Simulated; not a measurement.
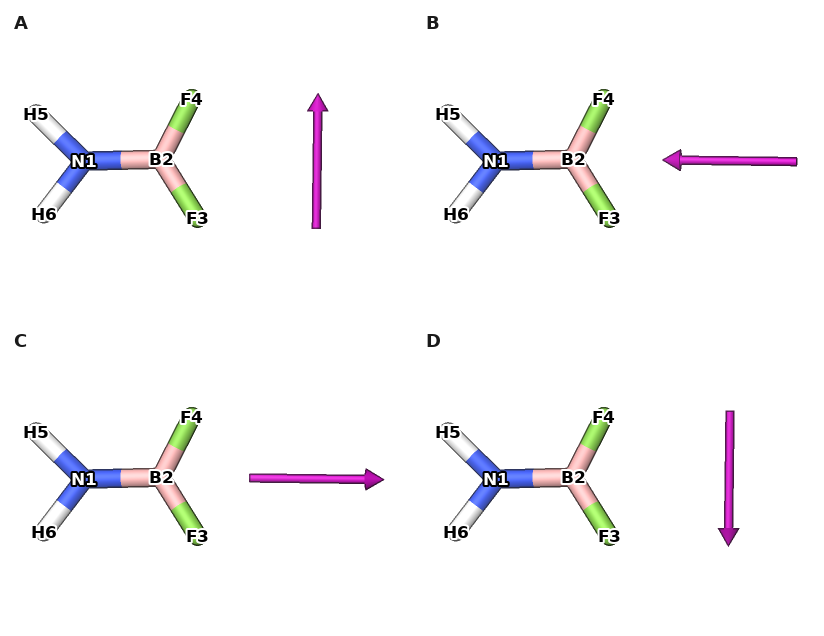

The same molecule four times, each with an arrow. Geometry: atoms displaced at random (about 0.1 Å) from a stationary point of GFN2-xTB. Properties computed with RKS r2SCAN-D4/def2-TZVPP.

> Which arrow points along the dipole moment, from the negative to the positive end?

B. The dipole moment is 2.36 D; it points from the side of F3, F4 to the side of H5 (the outermost atoms at the two ends).

Time and hardware: the r2SCAN-D4/def2-TZVPP run behind this (6 atoms in its input) took 1.6 s (wall time) on 4 threads (processor not recorded). The program was a development build.
